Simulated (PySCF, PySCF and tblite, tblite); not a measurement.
**C₆H₆O₂S: conformers and averaged spectra**

Aim: find the conformers of C₆H₆O₂S (`COC(=O)c1cccs1`), weigh them, and average their properties.

Programs: PySCF 2.14.0 with density-fitted response routines of our own, and tblite 0.8.0. All values are computed, except where a source is named. Atoms count from 0 throughout.

## Step 1: The starting structure

15 atoms, charge 0, multiplicity 1; geometry from: MMFF94s geometry.

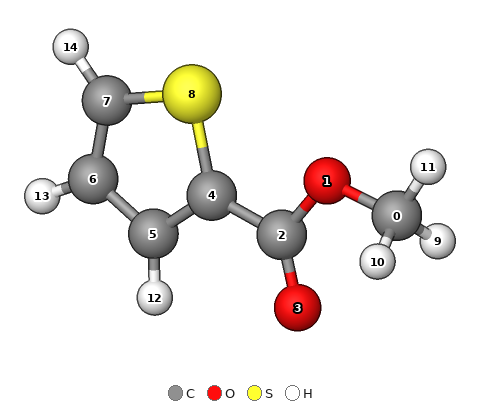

The starting geometry (carbon grey, oxygen red, sulfur yellow, hydrogen white), atoms numbered.

## Step 2: GFN2-xTB relaxation, conformer 1

Job settings and geometry (Å):

```
{"job": {"xc": "GFN2-xTB", "basis": "xTB", "kind": "relax"}, "charge": 0, "multiplicity": 1}
C      3.085100     0.082500     0.503700
O      1.661400     0.126700     0.711300
C      0.930400    -0.107200    -0.397500
O      1.402500    -0.313500    -1.516100
C     -0.505600    -0.056000    -0.113000
C     -1.531800    -0.241000    -1.038800
C     -2.820100    -0.126700    -0.454100
C     -2.744400     0.142500     0.901700
S     -1.130400     0.250100     1.445600
H      3.372700     0.863900    -0.197900
H      3.381600    -0.904300     0.146500
H      3.567200     0.274000     1.462600
H     -1.350300    -0.446300    -2.075300
H     -3.749200    -0.241700    -0.992900
H     -3.573500     0.280300     1.592400
```

Run with:

```bash
$ OMP_NUM_THREADS=1 python ens_run.py task.json out
```

One launch serves the whole session.

Output:

```text
step      E/eV     max force
  0    -742.04745    1.875
  1    -742.09339    1.848
  2    -742.11685    0.315
  3    -742.12178    0.227
  4    -742.12627    0.199
  5    -742.12973    0.146
  6    -742.13159    0.117
  7    -742.13314    0.066
  8    -742.13366    0.059
  9    -742.13398    0.048
 10    -742.13429    0.049
 11    -742.13460    0.049
 12    -742.13481    0.035
 13    -742.13481    0.035
 14    -742.13488    0.027
 15    -742.13498    0.022
 16    -742.13500    0.024
 17    -742.13504    0.021
 18    -742.13508    0.016
 19    -742.13511    0.020
 20    -742.13517    0.020
 21    -742.13521    0.024
 22    -742.13525    0.022
 23    -742.13529    0.021
 24    -742.13534    0.022
 25    -742.13539    0.026
 26    -742.13545    0.026
 27    -742.13551    0.018
 28    -742.13557    0.022
 29    -742.13561    0.022
 30    -742.13564    0.017
 31    -742.13567    0.014
 32    -742.13570    0.013
 33    -742.13573    0.014
 34    -742.13575    0.012
 35    -742.13576    0.007
 36    -742.13576    0.006
 37    -742.13577    0.005
 38    -742.13577    0.004
```

Relaxing gained 0.088 eV and moved the atoms by 0.03 Å on average (rms).

**GFN2-xTB relaxation, conformer 2**

Job settings and geometry (Å):

```
{"job": {"xc": "GFN2-xTB", "basis": "xTB", "kind": "relax"}, "charge": 0, "multiplicity": 1}
C      3.009900    -0.329100    -0.149400
O      1.580400    -0.476800    -0.062300
C      0.893100     0.671500    -0.252200
O      1.407500     1.763400    -0.507700
C     -0.539500     0.408000    -0.129500
C     -1.200600    -0.779100     0.131900
C     -2.612100    -0.624100     0.164600
C     -2.990100     0.675800    -0.073800
S     -1.650000     1.692600    -0.346300
H      3.457100    -1.303400     0.033300
H      3.360900     0.368500     0.612200
H      3.279800     0.008600    -1.148900
H     -0.687200    -1.717000     0.312200
H     -3.309600    -1.430600     0.360700
H     -4.003900     1.079600    -0.111600
```

Output:

```text
step      E/eV     max force
  0    -742.01492    2.179
  1    -742.05446    2.219
  2    -742.08419    0.286
  3    -742.09140    0.303
  4    -742.09940    0.197
  5    -742.10131    0.109
  6    -742.10257    0.069
  7    -742.10292    0.041
  8    -742.10313    0.026
  9    -742.10313    0.026
 10    -742.10319    0.018
 11    -742.10325    0.016
 12    -742.10327    0.016
 13    -742.10330    0.018
 14    -742.10332    0.017
 15    -742.10333    0.010
 16    -742.10335    0.015
 17    -742.10336    0.010
 18    -742.10337    0.009
 19    -742.10337    0.008
 20    -742.10338    0.007
 21    -742.10338    0.008
 22    -742.10339    0.006
 23    -742.10339    0.005
 24    -742.10339    0.004
 25    -742.10339    0.003
```

Gain 0.088 eV; displacement 0.02 Å root mean square.

## Step 3: Shieldings, conformer 1: B97-2/pcSseg-1 in chloroform

Job settings and geometry (Å):

```
{"job": {"xc": "B97-2", "basis": "pcSseg-1", "solvent": "chloroform", "kind": "nmr", "pop": true}, "charge": 0, "multiplicity": 1}
C      3.057788     0.086030     0.515507
O      1.650043     0.113466     0.684517
C      0.921550    -0.107847    -0.423544
O      1.400453    -0.321790    -1.510764
C     -0.508262    -0.056327    -0.142163
C     -1.531113    -0.238472    -1.036727
C     -2.797109    -0.125405    -0.438299
C     -2.718226     0.140052     0.895889
S     -1.102203     0.258179     1.451815
H      3.368518     0.851829    -0.198358
H      3.376183    -0.889985     0.143141
H      3.485138     0.280165     1.495653
H     -1.357714    -0.444294    -2.077158
H     -3.724362    -0.236050    -0.970764
H     -3.525098     0.273718     1.589343
```

Output:

```text
coarse grid: 14032 points
cycle   1  E = -780.5065553199  dE =  1.748e+00  |g| = 9.009e-01  |ddm| = 3.970e+00
cycle   2  E = -780.1629723906  dE =  3.436e-01  |g| = 1.610e+00  |ddm| = 2.172e+00
cycle   3  E = -780.6463767405  dE = -4.834e-01  |g| = 2.508e-01  |ddm| = 1.656e+00
cycle   4  E = -780.6574991171  dE = -1.112e-02  |g| = 8.759e-02  |ddm| = 2.401e-01
cycle   5  E = -780.6587862910  dE = -1.287e-03  |g| = 1.754e-02  |ddm| = 5.897e-02
cycle   6  E = -780.6588485107  dE = -6.222e-05  |g| = 6.524e-03  |ddm| = 2.122e-02
cycle   7  E = -780.6588581186  dE = -9.608e-06  |g| = 1.490e-03  |ddm| = 7.374e-03
final grid: 133648 points
cycle   8  E = -780.7304067922  dE = -6.287e-05  |g| = 6.433e-03  |ddm| = 4.133e-02
cycle   9  E = -780.7303984668  dE =  8.325e-06  |g| = 9.317e-03  |ddm| = 1.186e-02
cycle  10  E = -780.7304134298  dE = -1.496e-05  |g| = 9.204e-04  |ddm| = 7.246e-03
cycle  11  E = -780.7304135451  dE = -1.152e-07  |g| = 5.208e-04  |ddm| = 1.103e-03
cycle  12  E = -780.7304135965  dE = -5.139e-08  |g| = 1.506e-04  |ddm| = 4.709e-04
cycle  13  E = -780.7304136008  dE = -4.385e-09  |g| = 2.599e-05  |ddm| = 1.330e-04
cycle  14  E = -780.7304136010  dE = -1.273e-10  |g| = 1.306e-05  |ddm| = 3.849e-05
converged SCF energy = -780.7304136010

GIAO shielding tensors (ppm)
atom      isotropic    diamagn.    paramagn.     s11        s22        s33       span
  0 C      132.288     241.085    -108.797    102.779    116.151    177.933     75.154
  1 O      151.639     403.364    -251.725    -15.009    221.894    248.031    263.039
  2 C       19.553     248.033    -228.480    -70.097     58.429     70.327    140.424
  3 O      -41.811     404.814    -446.625   -268.228   -179.159    321.953    590.181
  4 C       48.152     263.713    -215.561    -17.179     47.075    114.561    131.740
  5 C       48.217     247.795    -199.579    -33.417     22.721    155.346    188.762
  6 C       56.139     254.359    -198.220    -21.921     38.717    151.620    173.541
  7 C       45.027     262.888    -217.861    -44.860     37.374    142.567    187.427
  8 S      270.454    1057.806    -787.352    136.668    256.755    417.938    281.270
  9 H       27.635      27.391       0.243     23.848     25.252     33.804      9.957
 10 H       27.628      27.331       0.297     23.842     25.251     33.792      9.950
 11 H       27.751      26.995       0.755     23.606     26.281     33.365      9.759
 12 H       23.638      31.941      -8.303     20.354     23.505     27.055      6.700
 13 H       24.363      29.606      -5.243     21.135     24.714     27.241      6.105
 14 H       24.155      30.442      -6.287     21.188     24.094     27.184      5.996
```

Wall time 32 s (1 thread of Arm Neoverse V2, shared host); peak memory 0.92 GiB.

This run: HOMO -7.04 eV, LUMO -1.65 eV; dipole 2.22 D.

Orbitals, density, ELF and potential are computed afterwards from the orbital file.

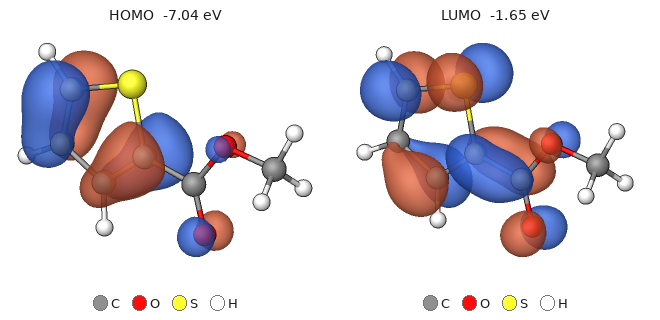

B97-2/pcSseg-1 orbitals near the gap, drawn at the value that encloses 70 % of each; the two colours are the two signs.

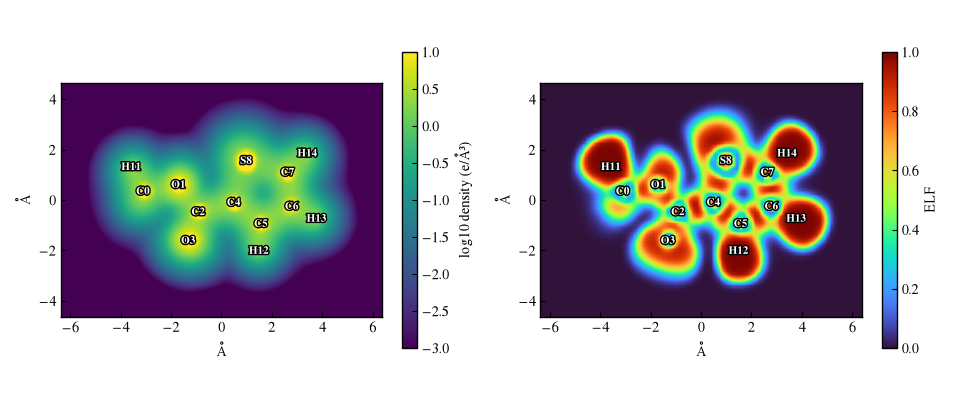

Density (left) and ELF (right) in a plane through or near 13 of the atoms.

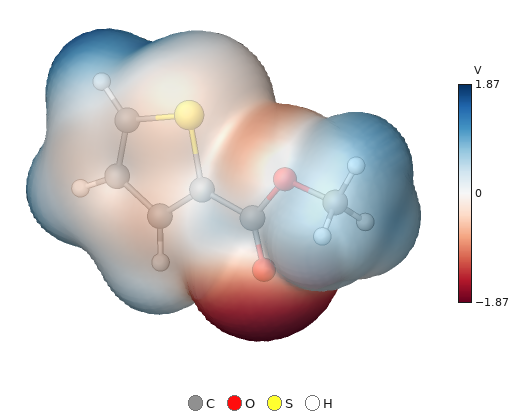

The potential that a unit positive charge feels on the 0.002 e/bohr³ surface, from -1.87 V near O3 to 1.34 V near H14.

## Step 4: Single-point energy, conformer 1: B3LYP/def2-SVP in chloroform

Changed since step 3:

```diff
@@ -1,2 +1,2 @@
-{"job": {"xc": "B97-2", "basis": "pcSseg-1", "solvent": "chloroform", "kind": "nmr", "pop": true}, "charge": 0, "multiplicity": 1}
+{"job": {"xc": "B3LYP", "basis": "def2-SVP", "solvent": "chloroform", "kind": "sp"}, "charge": 0, "multiplicity": 1}
 C      3.057788     0.086030     0.515507
```

Output:

```text
coarse grid: 14032 points
cycle   1  E = -780.2132759155  dE =  1.677e+00  |g| = 9.325e-01  |ddm| = 4.671e+00
cycle   2  E = -779.7946815528  dE =  4.186e-01  |g| = 1.726e+00  |ddm| = 2.768e+00
cycle   3  E = -780.3676515768  dE = -5.730e-01  |g| = 2.794e-01  |ddm| = 2.059e+00
cycle   4  E = -780.3820055422  dE = -1.435e-02  |g| = 9.458e-02  |ddm| = 3.257e-01
cycle   5  E = -780.3835791938  dE = -1.574e-03  |g| = 2.038e-02  |ddm| = 8.104e-02
cycle   6  E = -780.3836692861  dE = -9.009e-05  |g| = 7.346e-03  |ddm| = 2.691e-02
cycle   7  E = -780.3836819827  dE = -1.270e-05  |g| = 1.547e-03  |ddm| = 8.977e-03
cycle   8  E = -780.3836825012  dE = -5.185e-07  |g| = 4.803e-04  |ddm| = 1.849e-03
final grid: 133648 points
cycle   9  E = -780.5019835866  dE = -3.609e-05  |g| = 6.008e-03  |ddm| = 3.591e-02
cycle  10  E = -780.5019731988  dE =  1.039e-05  |g| = 8.965e-03  |ddm| = 1.451e-02
cycle  11  E = -780.5019921920  dE = -1.899e-05  |g| = 1.105e-03  |ddm| = 9.995e-03
cycle  12  E = -780.5019924751  dE = -2.831e-07  |g| = 2.510e-04  |ddm| = 1.375e-03
cycle  13  E = -780.5019924846  dE = -9.556e-09  |g| = 1.311e-04  |ddm| = 3.193e-04
cycle  14  E = -780.5019924879  dE = -3.216e-09  |g| = 3.676e-05  |ddm| = 1.417e-04
cycle  15  E = -780.5019924881  dE = -2.608e-10  |g| = 1.237e-05  |ddm| = 4.242e-05
converged SCF energy = -780.5019924881
```

Wall time 11 s (1 thread of Arm Neoverse V2, shared host); peak memory 0.76 GiB.

This run: HOMO -6.89 eV, LUMO -1.57 eV; dipole 2.17 D.

## Step 5: Shieldings, conformer 2: B97-2/pcSseg-1 in chloroform

Job settings and geometry (Å):

```
{"job": {"xc": "B97-2", "basis": "pcSseg-1", "solvent": "chloroform", "kind": "nmr", "pop": false}, "charge": 0, "multiplicity": 1}
C      3.006126    -0.328481    -0.148871
O      1.597632    -0.476115    -0.054116
C      0.883580     0.647887    -0.250389
O      1.380398     1.720961    -0.492393
C     -0.549287     0.400045    -0.133522
C     -1.204987    -0.773947     0.135347
C     -2.599968    -0.615569     0.167106
C     -2.981383     0.670364    -0.077015
S     -1.652653     1.714492    -0.350120
H      3.426746    -1.313798     0.034084
H      3.363801     0.386742     0.594777
H      3.284435     0.030263    -1.142010
H     -0.690362    -1.702594     0.300477
H     -3.290405    -1.416465     0.361656
H     -3.978087     1.064206    -0.111715
```

Output:

```text
coarse grid: 14032 points
cycle   1  E = -780.5068784303  dE =  1.744e+00  |g| = 9.000e-01  |ddm| = 3.980e+00
cycle   2  E = -780.1894176751  dE =  3.175e-01  |g| = 1.573e+00  |ddm| = 1.982e+00
cycle   3  E = -780.6473722024  dE = -4.580e-01  |g| = 2.346e-01  |ddm| = 1.461e+00
cycle   4  E = -780.6570145150  dE = -9.642e-03  |g| = 8.791e-02  |ddm| = 2.416e-01
cycle   5  E = -780.6583696945  dE = -1.355e-03  |g| = 1.741e-02  |ddm| = 6.746e-02
cycle   6  E = -780.6584309369  dE = -6.124e-05  |g| = 6.937e-03  |ddm| = 2.172e-02
cycle   7  E = -780.6584417821  dE = -1.085e-05  |g| = 1.605e-03  |ddm| = 6.916e-03
cycle   8  E = -780.6584422915  dE = -5.094e-07  |g| = 6.112e-04  |ddm| = 1.637e-03
final grid: 133648 points
cycle   9  E = -780.7300975739  dE = -6.199e-05  |g| = 6.574e-03  |ddm| = 4.249e-02
cycle  10  E = -780.7300890561  dE =  8.518e-06  |g| = 9.257e-03  |ddm| = 1.158e-02
cycle  11  E = -780.7301046628  dE = -1.561e-05  |g| = 7.798e-04  |ddm| = 7.348e-03
cycle  12  E = -780.7301047592  dE = -9.641e-08  |g| = 4.066e-04  |ddm| = 9.648e-04
cycle  13  E = -780.7301048001  dE = -4.093e-08  |g| = 1.006e-04  |ddm| = 4.330e-04
cycle  14  E = -780.7301048023  dE = -2.159e-09  |g| = 3.534e-05  |ddm| = 1.148e-04
cycle  15  E = -780.7301048026  dE = -2.792e-10  |g| = 1.037e-05  |ddm| = 4.002e-05
converged SCF energy = -780.7301048026

GIAO shielding tensors (ppm)
atom      isotropic    diamagn.    paramagn.     s11        s22        s33       span
  0 C      132.007     241.453    -109.446    102.588    116.094    177.340     74.752
  1 O      155.714     404.012    -248.299    -21.867    237.012    251.995    273.862
  2 C       19.257     248.685    -229.428    -68.059     53.648     72.182    140.241
  3 O      -48.833     402.957    -451.790   -275.378   -175.169    304.049    579.427
  4 C       45.593     262.602    -217.009    -12.589     41.972    107.394    119.983
  5 C       49.004     248.397    -199.393    -29.876     22.516    154.372    184.248
  6 C       55.974     254.262    -198.288    -21.505     39.706    149.720    171.225
  7 C       44.668     262.390    -217.722    -46.179     35.637    144.546    190.725
  8 S      269.041    1056.929    -787.888    121.584    267.190    418.349    296.764
  9 H       27.719      27.515       0.204     23.635     26.237     33.284      9.649
 10 H       27.618      27.560       0.058     23.831     25.371     33.652      9.822
 11 H       27.621      27.387       0.234     23.834     25.369     33.660      9.826
 12 H       23.812      32.672      -8.859     20.192     23.915     27.330      7.138
 13 H       24.410      30.101      -5.691     21.156     24.837     27.236      6.080
 14 H       24.049      29.897      -5.848     21.161     23.993     26.993      5.832
```

It took 25 s on 1 thread of Arm Neoverse V2, shared host; peak memory 1 GiB.

This run: HOMO -7.05 eV, LUMO -1.66 eV; dipole 3.13 D.

## Step 6: Single-point energy, conformer 2: B3LYP/def2-SVP in chloroform

Changed since step 5:

```diff
@@ -1,2 +1,2 @@
-{"job": {"xc": "B97-2", "basis": "pcSseg-1", "solvent": "chloroform", "kind": "nmr", "pop": false}, "charge": 0, "multiplicity": 1}
+{"job": {"xc": "B3LYP", "basis": "def2-SVP", "solvent": "chloroform", "kind": "sp"}, "charge": 0, "multiplicity": 1}
 C      3.006126    -0.328481    -0.148871
```

Output:

```text
coarse grid: 14032 points
cycle   1  E = -780.2136987884  dE =  1.672e+00  |g| = 9.319e-01  |ddm| = 4.685e+00
cycle   2  E = -779.8280931767  dE =  3.856e-01  |g| = 1.683e+00  |ddm| = 2.707e+00
cycle   3  E = -780.3691288437  dE = -5.410e-01  |g| = 2.609e-01  |ddm| = 1.959e+00
cycle   4  E = -780.3815899478  dE = -1.246e-02  |g| = 9.473e-02  |ddm| = 3.232e-01
cycle   5  E = -780.3832360555  dE = -1.646e-03  |g| = 2.023e-02  |ddm| = 8.944e-02
cycle   6  E = -780.3833247756  dE = -8.872e-05  |g| = 7.788e-03  |ddm| = 2.792e-02
cycle   7  E = -780.3833389077  dE = -1.413e-05  |g| = 1.690e-03  |ddm| = 8.722e-03
cycle   8  E = -780.3833394923  dE = -5.846e-07  |g| = 6.799e-04  |ddm| = 2.052e-03
final grid: 133648 points
cycle   9  E = -780.5016926636  dE = -3.455e-05  |g| = 6.465e-03  |ddm| = 3.379e-02
cycle  10  E = -780.5016789715  dE =  1.369e-05  |g| = 9.908e-03  |ddm| = 1.582e-02
cycle  11  E = -780.5017026079  dE = -2.364e-05  |g| = 1.158e-03  |ddm| = 1.094e-02
cycle  12  E = -780.5017029187  dE = -3.108e-07  |g| = 3.018e-04  |ddm| = 1.398e-03
cycle  13  E = -780.5017029335  dE = -1.478e-08  |g| = 1.280e-04  |ddm| = 3.495e-04
cycle  14  E = -780.5017029366  dE = -3.058e-09  |g| = 3.592e-05  |ddm| = 1.407e-04
cycle  15  E = -780.5017029368  dE = -2.403e-10  |g| = 1.460e-05  |ddm| = 4.395e-05
converged SCF energy = -780.5017029368
```

Wall time 10 s (1 thread of Arm Neoverse V2, shared host); peak memory 0.77 GiB.

Key values: HOMO -6.90 eV, LUMO -1.57 eV; dipole 2.86 D.

## Step 7: Boltzmann average: properties at B97-2/pcSseg-1 in chloroform

Job settings and geometry (Å):

```
{"job": {"study": "conf", "smiles": "COC(=O)c1cccs1", "search": {"seed": 9894, "n_embed": 90, "ff_keep": 18, "window": 3.0, "nmax": 10, "temps": [200, 250, 298.15, 350, 400], "t_ref": 298.15, "order": 0.001}, "level": {"nmr": {"xc": "B97-2", "basis": "pcSseg-1", "solvent": "chloroform"}, "sp": {"xc": "B3LYP", "basis": "def2-SVP", "solvent": "chloroform"}}, "kind": "conf"}, "charge": 0, "multiplicity": 1}
C      3.057788     0.086030     0.515507
O      1.650043     0.113466     0.684517
C      0.921550    -0.107847    -0.423544
O      1.400453    -0.321790    -1.510764
C     -0.508262    -0.056327    -0.142163
C     -1.531113    -0.238472    -1.036727
C     -2.797109    -0.125405    -0.438299
C     -2.718226     0.140052     0.895889
S     -1.102203     0.258179     1.451815
H      3.368518     0.851829    -0.198358
H      3.376183    -0.889985     0.143141
H      3.485138     0.280165     1.495653
H     -1.357714    -0.444294    -2.077158
H     -3.724362    -0.236050    -0.970764
H     -3.525098     0.273718     1.589343
```

Output:

```text
conformer  sym    E(xTB)   E(DFT)   G(298.15 K)  weight  dipole/D
    1     Cs      0.000    0.000    0.000   0.6154    2.175
    2     Cs      0.747    0.250    0.279   0.3846    2.855

mean shielding (ppm) by class
class atoms           200 K      250 K   298.15 K      350 K      400 K
  0 C  0            132.194    132.186     132.18    132.175    132.172
  1 O  1            152.998    153.122    153.206    153.272    153.321
  2 C  2             19.454     19.445     19.439     19.434     19.431
  3 O  3            -44.153    -44.367    -44.512    -44.626     -44.71
  4 C  4             47.298      47.22     47.168     47.126     47.095
  5 C  5             48.479     48.503      48.52     48.532     48.542
  6 C  6             56.084     56.079     56.075     56.073     56.071
  7 C  7             44.907     44.896     44.889     44.883     44.879
  8 S  8            269.982    269.939     269.91    269.887     269.87
  9 H  9,10,11       27.665     27.664     27.664     27.664     27.663
 10 H  12            23.696     23.702     23.705     23.708      23.71
 11 H  13            24.379      24.38     24.381     24.382     24.382
 12 H  14             24.12     24.117     24.114     24.113     24.111
```

The search (ETKDG and KDG, MMFF94s, GFN2-xTB) embedded 90 structures, kept 2 distinct ones after the force field and 2 after xTB; 2 were carried on (window 3.0 kcal/mol at the search's own energies). Energies: B3LYP/def2-SVP in chloroform with D3(BJ).

Conformer by conformer (298 K):

```tsv
no.	group	mirror pair	ΔE xTB	ΔE DFT	ΔG	weight (%)	μ (D)	C0–O1–C2–O3 (°)	O1–C2–C4–S8 (°)	A, B, C (GHz)
1	Cs	no	0.00	0.00	0.00	61.5	2.17	0	0	3.35, 0.98, 0.76
2	Cs	no	0.75	0.25	0.28	38.5	2.85	0	180	3.50, 0.94, 0.74
```

Energies in kcal/mol. ΔG holds xTB vibrations and rotation, symmetry numbers and mirror pairs.

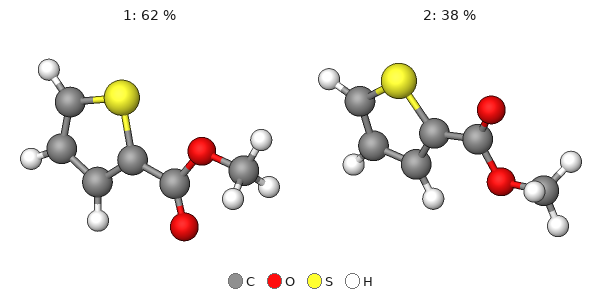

Conformers, most populated first.

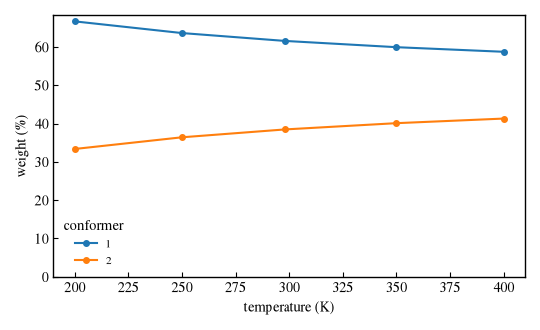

Weights against temperature.

Other ways of weighting, at the same temperature:

```tsv
scheme	1	2	mean μ (D)
DFT free energy	62	38	2.44
DFT energy, symmetry counted	60	40	2.44
DFT energy alone	60	40	2.44
xTB energy, symmetry counted	78	22	2.33
xTB free energy	79	21	2.32
lowest conformer only	100	0	2.17
equal weights	50	50	2.52
conformers found from three starts alone	100	0	2.17
```

Shifts against references run at the same level (1H TMS 31.80, 13C TMS 186.8 ppm of shielding), by class of atoms, at 298 K:

```tsv
atoms	environment	no. 1	no. 2	average
C2	ester carbonyl carbon	167.3	167.6	167.4
C7	aromatic CH next to the ring sulfur	141.8	142.2	141.9
C4	substituted aromatic carbon next to the ring sulfur	138.7	141.2	139.7
C5	aromatic CH	138.6	137.8	138.3
C6	aromatic CH	130.7	130.9	130.8
C0	methyl carbon bonded to O	54.5	54.8	54.7
H12	hydrogen on an aromatic CH	8.17	7.99	8.10
H14	hydrogen on an aromatic CH next to the ring sulfur	7.65	7.75	7.69
H13	hydrogen on an aromatic CH	7.44	7.39	7.42
H9, H10, H11	hydrogen on a methyl carbon bonded to O	4.13	4.15	4.14
O3	ester carbonyl oxygen	-41.8 (σ)	-48.8 (σ)	-44.5 (σ)
O1	ester alkoxy oxygen	151.6 (σ)	155.7 (σ)	153.2 (σ)
S8	aromatic ring sulfur	270 (σ)	269 (σ)	270 (σ)
```

Effective distances for nuclear Overhauser effects, ⟨r⁻⁶⟩^(−1/6) over all pairs of two classes (Å): H12···H13 2.62; H13···H14 2.62.

[end of part 1 of 2]
